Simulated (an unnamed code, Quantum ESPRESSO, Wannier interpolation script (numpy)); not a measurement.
**1 ML Co on Ir(001), 1 substrate layers: intrinsic Hall effects**

Wanted: a Wannier model of 1 ML Co on Ir(001), 1 substrate layers with spin–orbit coupling, checked against the run, and its Hall response.

Main program and level: unnamed code; PBE, plane waves, spinors with spin–orbit coupling; Wannier interpolation.

**1. Set-up**

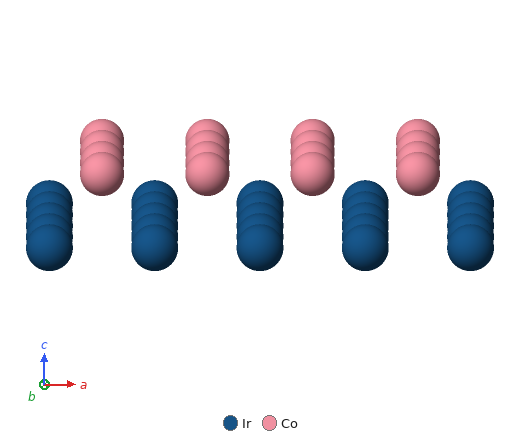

The starting structure, seen nearly edge on (iridium blue, cobalt pink). 4×4×1 cells are drawn. Some periodic images of atoms are drawn too.

The cell holds 2 atoms: 1 Ir and 1 Co. Its edges and angles: a = 2.709 Å, b = 2.709 Å, c = 15.765 Å, α = 90.0°, β = 90.0°, γ = 90.0°. pseudomorphic film on a typed substrate lattice, hard-sphere layer spacings, unrelaxed, 14 A of vacuum. Vacuum lies along c.

 

**2. SCF on spinors**

Anomalous and spin Hall currents need spin–orbit coupling here, so the states are spinors from the start. The run fixes the density and the energy scale for the windows of the Wannier step. With the coupling on, the direction of the moments lowers the symmetry and decides which components may be finite. A path through the zone is solved too, as a test for the model.

Starting order: parallel moments, majority spin along (0.00, 0.00, 1.00).

input.yaml reads:

```yaml
crystal:
  lattice:
    - [2.709068, 0.0, 0.0]
    - [0.0, 2.709068, 0.0]
    - [0.0, 0.0, 15.764674]
  atoms:
    - { symbol: Ir, position: [0.0, 0.0, 0.444031] }
    - { symbol: Co, position: [0.5, 0.5, 0.555969], spin: 2.0, spin_axis: [0.0, 0.0, 1.0] }
kpoints:
  mp_grid: { grid: [8, 8, 1] }
  band_path:
    path: [[0.0, 0.0, 0.0], [0.0, 0.5, 0.0], [0.5, 0.5, 0.0], [0.0, 0.0, 0.0]]
    npoints: 15
scf:
  occupations: { method: fermi_dirac, width: 0.05 }
  n_extra_bands: 20
  max_iter: 120
hamiltonian:
  xc: pbe
  pseudopotentials: { kind: nc_fr }
magnetization:
  noncollinear: true
  spin_orbit: true
basis:
  ecutwfc: 1040.0
output:
  write_bands: true
  eigenvalues: true
checkpoint:
  write: ck
```

Launch:

```bash
$ dft run input.yaml --threads 2 --pin off --max-ram 6144MiB --backend cpu --events-out ev --progress --plain --runs-dir out
```

Numbers of over 12 decimals in the logs are rounded to 6 here.

What it wrote:

```text
Warning: basis.ecutwfc = 1040 eV is below the records' recommended 1306.14654 eV, and the density's cutoff is lower with it unless basis.ecutrho_ratio is high enough to keep the records' density cutoff: compare with a run at a higher cutoff
scf.n_extra_bands = 20 over 34 filled bands (N_el = 34.0): the run solves 54 bands
Engine: dft, aarch64-unknown-linux-gnu
Pseudopotentials: kind: nc_fr
Pseudopotential: Ir, nc_fr, valence charge 17, recommended cutoff 925.187132 eV (normal), Ir.nc_fr.paw (PseudoDojo's, or run here from an input of PseudoDojo's: the run reads no file of this project's for it)
Pseudopotential: Co, nc_fr, valence charge 17, recommended cutoff 1306.14654 eV (normal), Co.nc_fr.paw (PseudoDojo's, or run here from an input of PseudoDojo's: the run reads no file of this project's for it)
Functional definition: PBE
  parameter kappa = 0.804
  parameter beta = 0.066725
  exchange = pbe_x(kappa = kappa, mu = beta*pi^2/3)
  correlation = pbe_c(beta = beta)
Crystal: 2 atoms, lattice volume = 115.698 Å³
Basis set: ecut = 1040 eV, 8787 PW (Γ)
Bands: 54, of which v1, the nominal top of the filled ones, is band 34 counted from 1 (33 counted from 0)
Symmetry: 4 space group operations + 4 with time reversal
Magnetic group: BNS 99.167 (UNI 827), of the structure as read, at distance tolerance 4.9e-5 Å
k-points: 15 of 64 (time reversal used)
Projection manifold: j_resolved (fully-relativistic pseudo-atomic orbitals)
Non-local potential: Ir, projectors of the file, l = 0: 2, l = 1: 4, l = 2: 4, l = 3: 4
Non-local potential: Co, projectors of the file, l = 0: 2, l = 1: 4, l = 2: 4
Initial density: superposition of atomic densities (neutral atoms: chi_scale 0, normalization atom)
Starting moments: Σ|m| = 2 μB on 1 of 2 sites
Initial wavefunctions: pseudopotential atomic-orbital guess
Functional: x = pbe(κ = 0.804, μ = 0.219515), c = pbe(β = 0.066725)
SCF iter   1: F=—  HF=-7301.534572 eV  |F-HF|=—  |Δ(HF+E_count)|=         —  Δρ=1.06e-1  dr2=2.63e1  dr2_m=1.99e0  ethr=3.10e-3  |M|=9.98e-1 ∫|m|=1.05e0 μB  |m|>n=1.2e-1 m-floor=1.2e-1 τ_xc=0.0e0 mc-row=1.2e-1  β_m=0.30  ⟨swp⟩=14.4  Hψ=6686  notcnv=0  defer=60
preconditioner: auto → none  [metal: Δε(μ)=0.003 eV  Ē_g=10.060 eV  σ=0.050 eV  W_gap=0.02  n_scr=10 (ndim 8)  ℏωp=14.6 eV  f_vac=0.642  D(μ)=4.37/eV (n_scr^D=40)  sad-step TF]
SCF iter   2: F=—  HF=-7302.792519 eV  |F-HF|=—  |Δ(HF+E_count)|=    1.26e0  Δρ=1.50e-1  dr2=5.01e1  dr2_m=1.73e0  ethr=3.10e-3  |M|=2.93e0 ∫|m|=2.95e0 μB  |m|>n=2.2e-2 m-floor=2.3e-2 τ_xc=8.2e-4 mc-row=2.3e-2 uncertified=236  β_m=1.00  ⟨swp⟩=4.0  Hψ=1829  notcnv=0  defer=158
SCF iter   3: F=—  HF=-7300.279701 eV  |F-HF|=—  |Δ(HF+E_count)|=    2.51e0  Δρ=4.09e-2  dr2=1.90e0  dr2_m=8.52e-2  ethr=3.10e-3  |M|=2.64e0 ∫|m|=2.79e0 μB  |m|>n=3.0e-2 m-floor=3.0e-2 τ_xc=3.9e-3 mc-row=3.0e-2 uncertified=7671  β_m=0.30  ⟨swp⟩=3.9  Hψ=1827  notcnv=0  defer=152
SCF iter   4: F=—  HF=-7300.227626 eV  |F-HF|=—  |Δ(HF+E_count)|=   5.21e-2  Δρ=2.32e-2  dr2=9.65e-1  dr2_m=1.00e-1  ethr=3.10e-3  |M|=2.56e0 ∫|m|=2.71e0 μB  |m|>n=3.1e-2 m-floor=5.2e-2 τ_xc=4.4e-3 mc-row=5.2e-2 uncertified=5461  β_m=0.30  ⟨swp⟩=2.5  Hψ=1064  notcnv=0  defer=148
SCF iter   5: F=—  HF=-7300.315931 eV  |F-HF|=—  |Δ(HF+E_count)|=   8.83e-2  Δρ=4.85e-2  dr2=3.46e0  dr2_m=6.25e-1  ethr=2.84e-3  |M|=2.01e0 ∫|m|=2.20e0 μB  |m|>n=1.2e-2 m-floor=2.1e-2 τ_xc=6.4e-3 mc-row=2.1e-2 uncertified=6337  β_m=0.30  ⟨swp⟩=2.9  Hψ=852  notcnv=0  defer=148
SCF iter   6: F=—  HF=-7300.265612 eV  |F-HF|=—  |Δ(HF+E_count)|=   5.03e-2  Δρ=1.71e-2  dr2=2.99e-2  dr2_m=7.84e-2  ethr=2.84e-3  |M|=2.25e0 ∫|m|=2.45e0 μB  |m|>n=1.7e-4 m-floor=3.0e-4 τ_xc=9.0e-3 mc-row=3.0e-4 uncertified=28024  β_m=1.00  ⟨swp⟩=1.5  Hψ=970  notcnv=0  defer=149
SCF iter   7: F=—  HF=-7300.292405 eV  |F-HF|=—  |Δ(HF+E_count)|=   2.68e-2  Δρ=6.19e-3  dr2=2.03e-2  dr2_m=7.77e-3  ethr=8.80e-5  |M|=2.26e0 ∫|m|=2.47e0 μB  |m|>n=0.0e0 m-floor=0.0e0 τ_xc=1.1e-2 mc-row=0.0e0 uncertified=39830  β_m=0.30  ⟨swp⟩=3.9  Hψ=1630  notcnv=0  defer=152
SCF iter   8: F=—  HF=-7300.300404 eV  |F-HF|=—  |Δ(HF+E_count)|=   8.00e-3  Δρ=9.89e-3  dr2=2.25e-1  dr2_m=1.31e-2  ethr=5.98e-5  |M|=2.32e0 ∫|m|=2.53e0 μB  |m|>n=4.2e-2 m-floor=8.4e-2 τ_xc=1.9e-2 mc-row=8.4e-2 uncertified=36947  β_m=1.00  ⟨swp⟩=1.9  Hψ=979  notcnv=0  defer=152
SCF iter   9: F=—  HF=-7300.295143 eV  |F-HF|=—  |Δ(HF+E_count)|=   5.26e-3  Δρ=5.90e-3  dr2=9.82e-3  dr2_m=9.82e-3  ethr=5.98e-5  |M|=2.26e0 ∫|m|=2.48e0 μB  |m|>n=0.0e0 m-floor=0.0e0 τ_xc=2.4e-2 mc-row=0.0e0 uncertified=31504  β_m=0.30  ⟨swp⟩=2.5  Hψ=1035  notcnv=0  defer=152
SCF iter  10: F=—  HF=-7300.296322 eV  |F-HF|=—  |Δ(HF+E_count)|=   1.18e-3  Δρ=5.12e-3  dr2=1.44e-2  dr2_m=7.36e-3  ethr=2.89e-5  |M|=2.25e0 ∫|m|=2.47e0 μB  |m|>n=0.0e0 m-floor=0.0e0 τ_xc=2.3e-2 mc-row=0.0e0 uncertified=37661  β_m=0.30  ⟨swp⟩=1.8  Hψ=835  notcnv=0  defer=152
[...]
spin-set hold released at iteration 13 (site moments contracting): the magnetisation degrees of freedom join the quasi-Newton model from the next iteration; the mixer history was flushed
[...]
SCF iter  17: F=—  HF=-7300.297753 eV  |F-HF|=—  |Δ(HF+E_count)|=   2.76e-4  Δρ=4.83e-4  dr2=7.28e-5  dr2_m=3.07e-5  ethr=6.71e-8  |M|=2.27e0 ∫|m|=2.49e0 μB  |m|>n=8.3e-3 m-floor=8.7e-3 τ_xc=3.0e-2 mc-row=8.7e-3 uncertified=25556  β_m=0.28  ⟨swp⟩=3.2  Hψ=1542  notcnv=0  defer=152
SCF iter  18: F=—  HF=-7300.297766 eV  |F-HF|=—  |Δ(HF+E_count)|=   1.32e-5  Δρ=1.41e-4  dr2=5.95e-6  dr2_m=4.87e-6  ethr=6.71e-8  |M|=2.27e0 ∫|m|=2.49e0 μB  |m|>n=0.0e0 m-floor=0.0e0 τ_xc=3.0e-2 mc-row=0.0e0 uncertified=10664  β_m=0.37  ⟨swp⟩=2.1  Hψ=1183  notcnv=0  defer=152
SCF iter  19: F=—  HF=-7300.297768 eV  |F-HF|=—  |Δ(HF+E_count)|=   2.66e-6  Δρ=9.93e-5  dr2=6.70e-6  dr2_m=2.70e-6  ethr=1.75e-8  |M|=2.27e0 ∫|m|=2.49e0 μB  |m|>n=0.0e0 m-floor=0.0e0 τ_xc=3.1e-2 mc-row=0.0e0 uncertified=705  β_m=0.47  ⟨swp⟩=2.7  Hψ=1220  notcnv=0  defer=152
SCF iter  20: F=—  HF=-7300.297769 eV  |F-HF|=—  |Δ(HF+E_count)|=   9.54e-7  Δρ=5.74e-5  dr2=5.02e-6  dr2_m=8.91e-7  ethr=1.75e-8  |M|=2.27e0 ∫|m|=2.49e0 μB  |m|>n=0.0e0 m-floor=0.0e0 τ_xc=3.1e-2 mc-row=0.0e0 uncertified=6422  β_m=0.44  ⟨swp⟩=2.3  Hψ=944  notcnv=0  defer=152
SCF iter  21: F=—  HF=-7300.297769 eV  |F-HF|=—  |Δ(HF+E_count)|=  3.00e-11  Δρ=3.14e-5  dr2=8.46e-7  dr2_m=2.75e-7  ethr=1.48e-8  |M|=2.27e0 ∫|m|=2.49e0 μB  |m|>n=0.0e0 m-floor=0.0e0 τ_xc=3.1e-2 mc-row=0.0e0 uncertified=6238  β_m=0.58  ⟨swp⟩=1.7  Hψ=791  notcnv=0  defer=152
iter 22 met the thresholds in force, and the SCF goes on: an eigenvalue changes by 0.75 meV, over its tolerance of 0.50 meV (output.eigenvalues, Limitations)
SCF iter  22: F=-7300.297769 eV  HF=-7300.297769 eV  |F-HF|=1.65e-8  |Δ(HF+E_count)|=   8.61e-8  Δρ=5.48e-6  dr2=2.81e-8  dr2_m=1.56e-8  ethr=2.94e-10  |M|=2.27e0 ∫|m|=2.49e0 μB  |m|>n=0.0e0 m-floor=0.0e0 τ_xc=3.1e-2 mc-row=0.0e0 uncertified=430  β_m=0.59  ⟨swp⟩=16.1  Hψ=5371  notcnv=0
SCF iter  23: F=-7300.297769 eV  HF=-7300.297769 eV  |F-HF|=5.56e-7  |Δ(HF+E_count)|=   2.15e-8  Δρ=1.68e-5  dr2=5.88e-7  dr2_m=4.45e-8  ethr=8.27e-11  |M|=2.27e0 ∫|m|=2.49e0 μB  |m|>n=0.0e0 m-floor=0.0e0 τ_xc=3.1e-2 mc-row=0.0e0 uncertified=400  β_m=0.43  ⟨swp⟩=3.5  Hψ=1413  notcnv=0  recentre
SCF iter  24: F=-7300.297769 eV  HF=-7300.297769 eV  |F-HF|=1.17e-7  |Δ(HF+E_count)|=   1.47e-8  Δρ=7.26e-6  dr2=1.26e-7  dr2_m=1.26e-8  ethr=8.27e-11  |M|=2.27e0 ∫|m|=2.49e0 μB  |m|>n=0.0e0 m-floor=0.0e0 τ_xc=3.1e-2 mc-row=0.0e0 uncertified=377  β_m=0.43  ⟨swp⟩=2.5  Hψ=1058  notcnv=0
SCF iter  25: F=-7300.297769 eV  HF=-7300.297769 eV  |F-HF|=6.00e-9  |Δ(HF+E_count)|=  9.30e-10  Δρ=2.49e-6  dr2=6.99e-9  dr2_m=2.20e-9  ethr=8.27e-11  |M|=2.27e0 ∫|m|=2.49e0 μB  |m|>n=0.0e0 m-floor=0.0e0 τ_xc=3.1e-2 mc-row=0.0e0 uncertified=412  ⟨swp⟩=5.5  Hψ=2157  notcnv=0
SCF 1 converged in 25 iterations: F = -7300.297769 eV  dr2 = 6.99e-9
NSCF: frozen V_eff on 46 k-points
SCF converged after 25 iterations
an eigenvalue changed by more than its tolerance at an iteration that met the thresholds in force, so the SCF went on 1 time: the last check found none over its tolerance
Magnetization: |M| = 2.2699 μB,  M = (+0.0000, +0.0000, +2.2699) μB
Absolute magnetization: 2.4905 μB (∫|m|)
  site 0: m = (+0.0000, -0.0000, +0.3391) μB, |m| = 0.3391 μB  (R = 1.07 Å)
  site 1: m = (-0.0000, +0.0000, +1.9286) μB, |m| = 1.9286 μB  (R = 1.07 Å)
Free energy (F): -7300.297769 eV
Harris-Foulkes:  -7300.297769 eV  (|F-HF|=6.00e-9)
Internal energy: -7300.274186 eV  (E = F + TS)
E sigma→0 (E₀):  -7300.285978 eV
Entropy (-TS):   -0.023583 eV (-11.792 meV/atom)
Fermi energy:    1.250343 eV
--- Per-component energies (eV) ---
  E_band       = -1027.643722
  E_kinetic    = 2722.105914
  E_local      = -28330.420552  (includes V_loc(G=0)·N_el)
  E_nonlocal   = -361.599110
  E_hartree    = 12966.490839
  E_xc         = -1355.244168
  E_vxc        = -990.712863  (∫ρ·V_xc dr)
  E_ewald      = 7058.392890
  E_smearing   = -0.023583  (= −TS)
  E_closure    = 0.000000  (closes the sum)
  Σ components = -7300.297769   (vs F -7300.297769, Δ=0.00e0)
--- Band table (eV; the first three rows and the last of 15) ---
  k-point 0: bands = [... 30 lower, 0.1057, 0.1914, 0.9387, 1.2012, 1.2263, 1.6922, 1.7322, 1.8033, ... 16 higher]
  k-point 1: bands = [... 30 lower, 0.0718, 0.4656, 0.9317, 1.0779, 1.1373, 1.2421, 1.4147, 1.6448, ... 16 higher]
  k-point 2: bands = [... 30 lower, 0.0744, 0.3791, 0.6339, 1.0113, 1.1522, 1.3867, 1.4543, 1.8815, ... 16 higher]
  k-point 14: bands = [... 30 lower, 1.1055, 1.8016, 1.9275, 2.0457, 3.5671, 3.7129, 4.8944, 4.9651, ... 16 higher]
```

Run time: 5.3 min. Hardware: 2 threads of Arm Neoverse N1, shared host; peak memory 1.4 GiB.

The column dr2 measures how far the density is from self-consistency, as an energy; F and HF (Harris–Foulkes) agree once it is small.

Numbers from this step:

```yaml
fermi_energy: 1.250 eV
magnetization: 2.270 μB
```

Spin moment about the atom, smooth weight 0.5 Å wide by atom:

| atom | x (μB) | y (μB) | z (μB) | size |
| --- | --- | --- | --- | --- |
| Ir1 | 0.00 | 0.00 | 0.30 | 0.30 |
| Co2 | 0.00 | 0.00 | 1.84 | 1.84 |

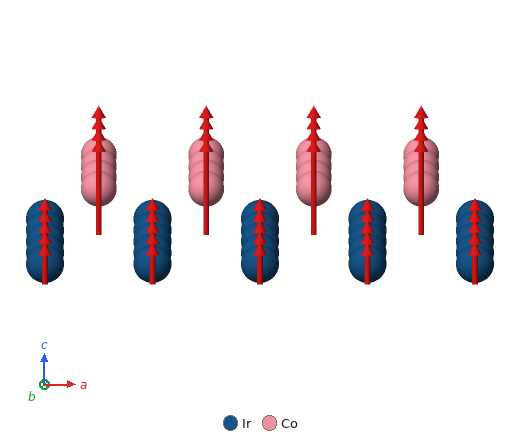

Spin moment about the atom, smooth weight 0.5 Å wide as arrows, the longest 1.84 μB. Each arrow also spans its atom, so small moments look longer than they are. 4×4×1 cells are drawn. Some periodic images of atoms are drawn too.

The run ends ferromagnetic, in the typed pattern.

The cutoff lies under the one recommended for these potentials, to save time; total energies need not be converged at it.

**3. The Wannier set**

The dense sums are done on a tight-binding model made from this coarse mesh. The frozen window covers the Fermi energy, where the model has to be best; the outer window reaches high to give the trial orbitals states to project on.

Trial orbitals: Ir 6s, Ir 6p, Ir 5d, Co 4s, Co 4p and Co 3d (36 spinor functions). The windows are counted from the Fermi energy of the run before: outer to 38.0 eV above it, frozen to 3.0 eV.

input.yaml, the sections that differ from step 2:

```yaml
kpoints:
  mp_grid: { grid: [8, 8, 1] }
checkpoint:
  read: ck
  post_process_only: true
output:
  wannier:
    kmesh: [5, 5, 1]
    projections:
      - { species: Ir, l: s, shell: 6 }
      - { species: Ir, l: p, shell: 6 }
      - { species: Ir, l: d, shell: 5 }
      - { species: Co, l: s, shell: 4 }
      - { species: Co, l: p, shell: 4 }
      - { species: Co, l: d, shell: 3 }
    seedname: w
    disentanglement: { window: [-6.72, 39.25], frozen_window: [-6.72, 4.25] }
# crystal, scf, hamiltonian, magnetization, basis: as in step 2
```

What it wrote:

```text
[...]
Ir: the file doesn't list 6p, so it is added from the neutral free atom
Co: the file doesn't list 4p, so it is added from the neutral free atom
[...]
Crystal: 2 atoms, lattice volume = 115.698 Å³
Basis set: ecut = 1040 eV, 8787 PW (Γ)
Bands: 54, of which v1, the nominal top of the filled ones, is band 34 counted from 1 (33 counted from 0)
Symmetry: 4 space group operations + 4 with time reversal
[...]
k-points: 15 of 64 (time reversal used)
Projection manifold: j_resolved (fully-relativistic pseudo-atomic orbitals)
[...]
Stability of the state it starts from, as read at its close in the noncollinear treatment: not read negative (Ritz values of 1 − χ₀K, real part plus size of imaginary part, from 0.45 to 0.68, by the mixing steps under the symmetry group of the SCF that read it, where an eigenvalue check first deferred convergence)
Starting moments: Σ|m| = 2 μB on 1 of 2 sites; this step starts from the density that it was given
[...]
NSCF: frozen V_eff on 15 k-points
SCF 1: post-processed at a frozen density
[...]
the Wannier pass solved 8 of the 25 points of its mesh, and has the states at the others by symmetry: states obtained by the crystal's operations at points that were solved too leave a residual of 4.40e-13 eV (read by the count's bands and the next), within 1.11e-5 eV
[...]
post-processed at a frozen density (a non-self-consistent diagonalisation pass)
Frozen density: held to its close (this run's Kohn–Sham map moves it by 1.021 times the closing residual that it is held to, a close tighter than 2.5e-8 e/Å³ being held as that figure; up to 4 times is held)
Magnetization: |M| = 2.2699 μB,  M = (+0.0000, +0.0000, +2.2699) μB
Absolute magnetization: 2.4905 μB (∫|m|)
  site 0: m = (+0.0000, -0.0000, +0.3391) μB, |m| = 0.3391 μB  (R = 1.07 Å)
  site 1: m = (-0.0000, +0.0000, +1.9286) μB, |m| = 1.9286 μB  (R = 1.07 Å)
Free energy (F): -7300.297769 eV
[...]
Internal energy: -7300.274186 eV  (E = F + TS)
E sigma→0 (E₀):  -7300.285978 eV
Entropy (-TS):   -0.023583 eV (-11.792 meV/atom)
Fermi energy:    1.250343 eV
[...]
--- Band table (eV; the first three rows and the last of 15) ---
  k-point 0: bands = [... 30 lower, 0.1057, 0.1914, 0.9387, 1.2012, 1.2263, 1.6922, 1.7322, 1.8033, ... 16 higher]
  k-point 1: bands = [... 30 lower, 0.0718, 0.4656, 0.9317, 1.0779, 1.1373, 1.2421, 1.4147, 1.6448, ... 16 higher]
  k-point 2: bands = [... 30 lower, 0.0744, 0.3791, 0.6339, 1.0113, 1.1522, 1.3867, 1.4543, 1.8815, ... 16 higher]
  k-point 14: bands = [... 30 lower, 1.1055, 1.8016, 1.9275, 2.0457, 3.5671, 3.7129, 4.8944, 4.9651, ... 16 higher]
```

The job ended after 14 min (2 threads; peak memory 2.3 GiB).

The run wrote the overlaps, projections and energies for the next step.

[end of part 1 of 2]

[Logs and program files are shortened in this print: banners, set-up blocks, solver, clock and traceback lines can be left out without a mark of their own.]

[Logs are printed without paths, hosts, clocks, repeated set-up lines and the standing remarks that a program may print on its own settings, such as how far it seeks lower states.]

[Hosts, paths, dates, database ids (printed as entryN), source tags and the programs' standing remarks are cut or masked in the printed files.]

[Where a cell is said to come from a database of computed structures, the database is the Materials Project.]

[Lattice constants of own cells that a recipe calls measured were typed without a cited source.]

[This study's Quantum ESPRESSO runs used version 7.5.]
